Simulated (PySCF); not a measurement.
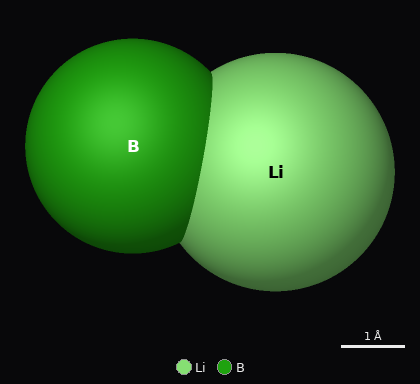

A diatomic species, drawn at its TPSS/aug-pcseg-1 (UKS) bond length. The species has charge −1 and is a spin doublet. Singly occupied orbitals: π↑. Program: PySCF 2.14.0; non-relativistic.

Give the equilibrium distance, the harmonic wavenumber and the dissociation energy to ground-configuration atoms with TPSS/aug-pcseg-1 (UKS); r2SCAN/aug-pcseg-1 (UKS).

The species is LiB⁻.

```csv
level,r_e (Å),ω_e (cm⁻¹),D_e (eV)
TPSS/aug-pcseg-1 (UKS),2.331,380,1.48
r2SCAN/aug-pcseg-1 (UKS),2.318,390,1.67
```

The determinant isn't a pure spin state (⟨S²⟩ up to 1.61).
